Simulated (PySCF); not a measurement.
Run report: B2O2, geometry relaxation

System: B2O2 (diboron dioxide), SMILES O=BB=O.
Method: PBE/6-31G*, RKS (PySCF 2.14.0).

The geometry comes from this level: PBE0-D4/def2-TZVP symmetrised.

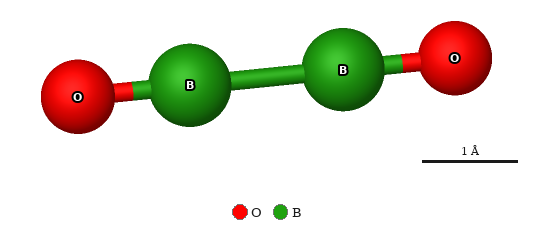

Figure 1. The input geometry (ball-and-stick view, seen at a tilt). Bond lengths as drawn: B–B 1.64 Å and B–O 1.20 Å.

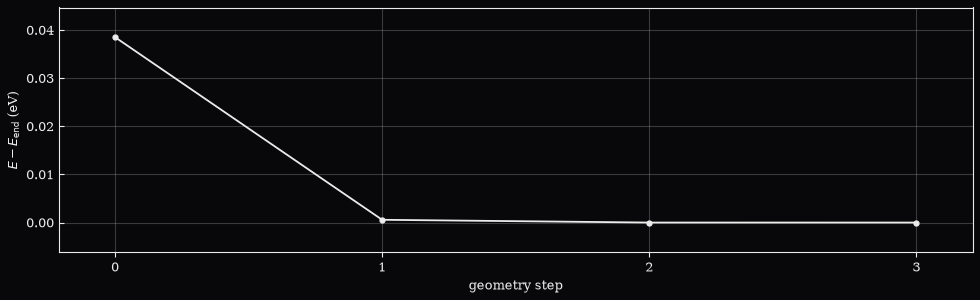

Figure 2. Progress of the relaxation, step by step (steps are counted from 0).

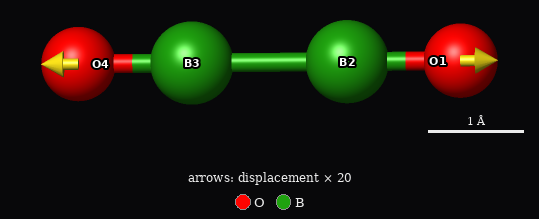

Figure 3. The starting structure with the displacements as yellow arrows, magnified 20 times (ball-and-stick view, seen at a tilt). The two geometries are laid on each other by the best rigid fit. The largest moves after the best rigid fit, 0.020 Å, are those of O1 and O4. Largest moves by element: O 0.020 Å, B 0.001 Å. Among the contacts that change: B3–O4 1.197 → 1.217 Å. The energy falls by 0.039 eV in 3 geometry steps. The largest force component goes from 1.9 to 0.00019 eV/Å. (Atoms are counted from 1 in the order of the input.)

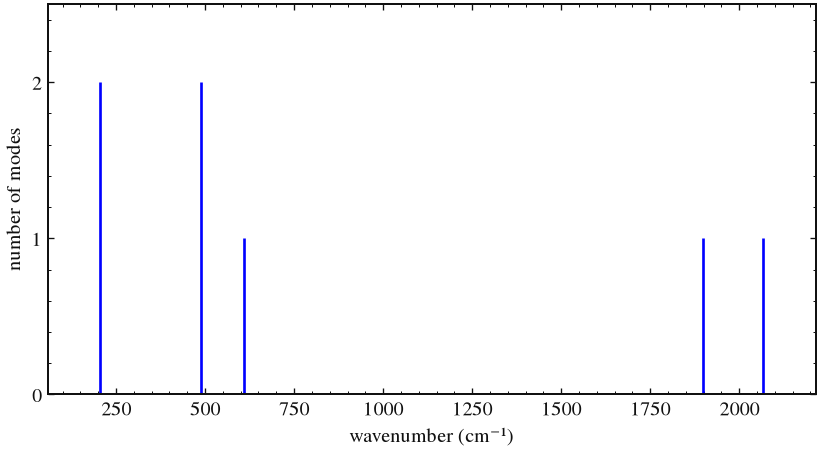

Figure 4. Harmonic vibrational wavenumbers from the force constants; neighbouring modes closer than 8 cm⁻¹ are counted in one stick. 7 modes from 206 to 2066 cm⁻¹, none imaginary.

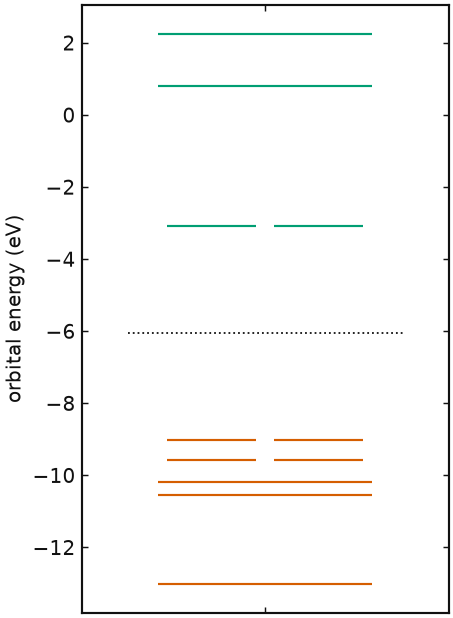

Figure 5. Orbital energies near the frontier; the dotted line parts filled from empty levels, and levels within 0.02 eV of each other stand side by side. Highest filled −9.02 eV, lowest empty −3.07 eV, 5.95 eV apart.

The input that produced these results follows, with the program's output.

**The input (run.py)**
```python
import numpy
from pyscf import gto, dft, symm
from pyscf.hessian import thermo
from pyscf.geomopt.geometric_solver import kernel as optimise

mol = gto.M(
    atom='''
O      0.000000     0.000000    -2.016782
B      0.000000     0.000000    -0.820170
B      0.000000     0.000000     0.820170
O      0.000000     0.000000     2.016782
''',
    basis='6-31g*',
    spin=0,
    max_memory=1860,
    charge=0,
    verbose=3,
)

calc0 = dft.RKS(mol)
calc0.xc = 'pbe'
calc0.conv_tol = 1e-10
calc0.grids.level = 4
converged, mol_eq = optimise(calc0, maxsteps=80)
print('converged:', converged)
print(mol_eq.tostring())

calc0.reset(mol_eq)
mol = mol_eq
calc0.kernel()
energy = calc0.e_tot
print('Final energy', energy)
hess = calc0.Hessian().kernel()
modes = thermo.harmonic_analysis(mol, hess)
print('frequencies (1/cm)', numpy.round(modes['freq_wavenumber'], 1))
symm.geom.TOLERANCE = 1e-3  # for the symmetry number
th = thermo.thermo(calc0, modes['freq_au'], 298.15, 101325)
thermo.dump_thermo(mol, th)
```

Launch command:
```bash
OMP_NUM_THREADS=1 python run.py
```

**The program's output**
```
#|     Arguments passed to driver run_optimizer():      |#
customengine              <pyscf.geomopt.geometric_solver.PySCFEngine object>
maxiter                   80
----------------------------------------------------------
Custom engine selected.
Bonds will be generated from interatomic distances less than 1.20 times sum of covalent radii
12 internal coordinates being used (instead of 12 Cartesians)
Internal coordinate system (atoms numbered from 1):
Distance 1-2
Distance 2-3
Distance 3-4
LinearAngleX 1-2-3
LinearAngleY 1-2-3
LinearAngleX 2-3-4
LinearAngleY 2-3-4
Translation-X 1-4
Translation-Y 1-4
Translation-Z 1-4
Rotation-A 1-4
Rotation-B 1-4
Rotation-C 1-4
<class 'geometric.internal.Distance'> : 3
<class 'geometric.internal.LinearAngle'> : 4
<class 'geometric.internal.TranslationX'> : 1
<class 'geometric.internal.TranslationY'> : 1
<class 'geometric.internal.TranslationZ'> : 1
<class 'geometric.internal.RotationA'> : 1
<class 'geometric.internal.RotationB'> : 1
<class 'geometric.internal.RotationC'> : 1
> ===== Optimization Info: ====
> Job type: Energy minimization
> Maximum number of optimization cycles: 80
> Initial / maximum trust radius (Angstrom): 0.100 / 0.300
> Convergence Criteria:
> Will converge when all 5 criteria are reached:
>  |Delta-E| < 1.00e-06
>  RMS-Grad  < 3.00e-04
>  Max-Grad  < 4.50e-04
>  RMS-Disp  < 1.20e-03
>  Max-Disp  < 1.80e-03
> === End Optimization Info ===

Geometry optimization cycle 1
Cartesian coordinates (Angstrom)
 Atom        New coordinates             dX        dY        dZ
   O   0.000000   0.000000  -2.016782    0.000000  0.000000  0.000000
   B   0.000000   0.000000  -0.820170    0.000000  0.000000  0.000000
   B   0.000000   0.000000   0.820170    0.000000  0.000000  0.000000
   O   0.000000   0.000000   2.016782    0.000000  0.000000  0.000000

WARN: Mole.unit (angstrom) is changed to Bohr

converged SCF energy = -199.996800081385
--------------- RKS_Scanner gradients ---------------
         x                y                z
0 O     0.0000000000    -0.0000000000     0.0367351529
1 B     0.0000000000    -0.0000000000    -0.0372938902
2 B    -0.0000000000     0.0000000000     0.0372938902
3 O    -0.0000000000     0.0000000000    -0.0367351529
----------------------------------------------
cycle 1: E = -199.996800081  dE = -199.997  norm(grad) = 0.0740312
Step    0 : Gradient = 3.702e-02/3.729e-02 (rms/max) Energy = -199.9968000814
Hessian Eigenvalues: 5.00000e-02 5.00000e-02 5.00000e-02 ... 2.50000e-01 1.06544e+00 1.06544e+00

Geometry optimization cycle 2
Cartesian coordinates (Angstrom)
 Atom        New coordinates             dX        dY        dZ
   O  -0.000000   0.000000  -2.034330   -0.000000  0.000000 -0.017548
   B  -0.000000   0.000000  -0.819473   -0.000000  0.000000  0.000697
   B   0.000000  -0.000000   0.819473    0.000000 -0.000000 -0.000697
   O   0.000000  -0.000000   2.034330    0.000000 -0.000000  0.017548
converged SCF energy = -199.998194757035
--------------- RKS_Scanner gradients ---------------
         x                y                z
0 O     0.0000000000    -0.0000000000     0.0043136185
1 B    -0.0000000000    -0.0000000000    -0.0045082757
2 B     0.0000000000    -0.0000000000     0.0045082757
3 O    -0.0000000000     0.0000000000    -0.0043136185
----------------------------------------------
cycle 2: E = -199.998194757  dE = -0.00139468  norm(grad) = 0.00882404
Step    1 : Displace = 1.242e-02/1.755e-02 (rms/max) Trust = 1.000e-01 (=) Grad = 4.412e-03/4.508e-03 (rms/max) E (change) = -199.9981947570 (-1.395e-03) Quality = 1.100
Hessian Eigenvalues: 5.00000e-02 5.00000e-02 5.00000e-02 ... 2.50000e-01 9.40569e-01 1.06544e+00

Geometry optimization cycle 3
Cartesian coordinates (Angstrom)
 Atom        New coordinates             dX        dY        dZ
   O  -0.000000   0.000000  -2.036483   -0.000000  0.000000 -0.002153
   B  -0.000000   0.000000  -0.819197    0.000000  0.000000  0.000275
   B   0.000000  -0.000000   0.819197    0.000000 -0.000000 -0.000275
   O   0.000000  -0.000000   2.036483    0.000000 -0.000000  0.002153
converged SCF energy = -199.99821585748
--------------- RKS_Scanner gradients ---------------
         x                y                z
0 O     0.0000000000     0.0000000000     0.0002755718
1 B    -0.0000000000     0.0000000000    -0.0002687059
2 B    -0.0000000000    -0.0000000000     0.0002687061
3 O     0.0000000000     0.0000000000    -0.0002755719
----------------------------------------------
cycle 3: E = -199.998215857  dE = -2.11004e-05  norm(grad) = 0.000544321
Step    2 : Displace = 1.535e-03/2.153e-03 (rms/max) Trust = 1.414e-01 (+) Grad = 2.722e-04/2.756e-04 (rms/max) E (change) = -199.9982158575 (-2.110e-05) Quality = 1.060
Hessian Eigenvalues: 5.00000e-02 5.00000e-02 5.00000e-02 ... 2.50000e-01 8.80349e-01 1.06544e+00

Geometry optimization cycle 4
Cartesian coordinates (Angstrom)
 Atom        New coordinates             dX        dY        dZ
   O  -0.000000   0.000000  -2.036656   -0.000000 -0.000000 -0.000173
   B  -0.000000   0.000000  -0.819204   -0.000000 -0.000000 -0.000007
   B   0.000000  -0.000000   0.819204   -0.000000 -0.000000  0.000007
   O   0.000000  -0.000000   2.036656   -0.000000 -0.000000  0.000173
converged SCF energy = -199.998215943469
--------------- RKS_Scanner gradients ---------------
         x                y                z
0 O     0.0000000000     0.0000000000     0.0000023504
1 B    -0.0000000000    -0.0000000000    -0.0000037158
2 B    -0.0000000000    -0.0000000000     0.0000037152
3 O     0.0000000000     0.0000000000    -0.0000023497
----------------------------------------------
cycle 4: E = -199.998215943  dE = -8.59891e-08  norm(grad) = 6.21737e-06
Step    3 : Displace = 1.221e-04/1.726e-04 (rms/max) Trust = 2.000e-01 (+) Grad = 3.109e-06/3.716e-06 (rms/max) E (change) = -199.9982159435 (-8.599e-08) Quality = 0.996
Hessian Eigenvalues: 5.00000e-02 5.00000e-02 5.00000e-02 ... 2.50000e-01 8.80349e-01 1.06544e+00
Converged! =D

converged: True
O          -0.00000000        0.00000000       -2.03665595
B          -0.00000000        0.00000000       -0.81920431
B           0.00000000       -0.00000000        0.81920431
O           0.00000000       -0.00000000        2.03665595
converged SCF energy = -199.998215943472
Final energy -199.99821594347182
frequencies (1/cm) [ 206.4  206.4  489.3  489.3  609.7 1899.5 2066.2]
temperature 298.1500 [K]
pressure 101325.00 [Pa]
Rotational constants [GHz] inf 3.43245 3.43245
Symmetry number 2
Zero-point energy (ZPE) 0.01359 [Eh]   35688.524 [J/mol]
                           tot       elec      trans        rot        vib
Entropy [J/mol/K]       248.257      0.000    158.407     64.918     24.932
Cv [J/mol/K]             51.109      0.000     12.472      8.314     30.323
Cp [J/mol/K]             59.423      0.000     20.786      8.314     30.323
Internal energy [J/mol]                      3718.434   2478.956  40209.769
Internal energy [Eh]   -199.98054  -199.99822
Enthalpy [J/mol]                             6197.391   2478.956  40209.769
Enthalpy [Eh]          -199.97960
Gibbs free energy [J/mol]                  -41031.553 -16876.455  32776.352
Gibbs free energy [Eh] -200.00779
```

**Trajectory as extended XYZ (Å, eV, eV/Å), 4 frames, from step=0 to step=3**
```
4
Properties=species:S:1:pos:R:3:forces:R:3 step=0 energy=-5442.19017
O     0.0000    0.0000   -2.0168    0.0000   0.0000  -1.8890
B     0.0000    0.0000   -0.8202    0.0000   0.0000   1.9177
B     0.0000    0.0000    0.8202    0.0000   0.0000  -1.9177
O     0.0000    0.0000    2.0168    0.0000   0.0000   1.8890
4
Properties=species:S:1:pos:R:3:forces:R:3 step=1 energy=-5442.22813
O     0.0000    0.0000   -2.0343    0.0000   0.0000  -0.2218
B     0.0000    0.0000   -0.8195    0.0000   0.0000   0.2318
B     0.0000    0.0000    0.8195    0.0000   0.0000  -0.2318
O     0.0000    0.0000    2.0343    0.0000   0.0000   0.2218
4
Properties=species:S:1:pos:R:3:forces:R:3 step=2 energy=-5442.22870
O     0.0000    0.0000   -2.0365    0.0000   0.0000  -0.0142
B     0.0000    0.0000   -0.8192    0.0000   0.0000   0.0138
B     0.0000    0.0000    0.8192    0.0000   0.0000  -0.0138
O     0.0000    0.0000    2.0365    0.0000   0.0000   0.0142
4
Properties=species:S:1:pos:R:3:forces:R:3 step=3 energy=-5442.22870
O     0.0000    0.0000   -2.0367    0.0000   0.0000  -0.0001
B     0.0000    0.0000   -0.8192    0.0000   0.0000   0.0002
B     0.0000    0.0000    0.8192    0.0000   0.0000  -0.0002
O     0.0000    0.0000    2.0367    0.0000   0.0000   0.0001
```

**Results in brief**

```csv
quantity,value
outcome,converged
total energy,−199.998216 hartree
basis functions,56
HOMO,−9.02 eV
LUMO,−3.07 eV
zero-point energy,0.013593 hartree
dipole moment,0.00 D
"wavenumbers, lowest and highest",206 and 2066 cm⁻¹
hardware,"1 thread of Arm Neoverse V1, 24 GiB of memory available, shared host"
wall time,58 s
peak memory,0.8 GiB
```
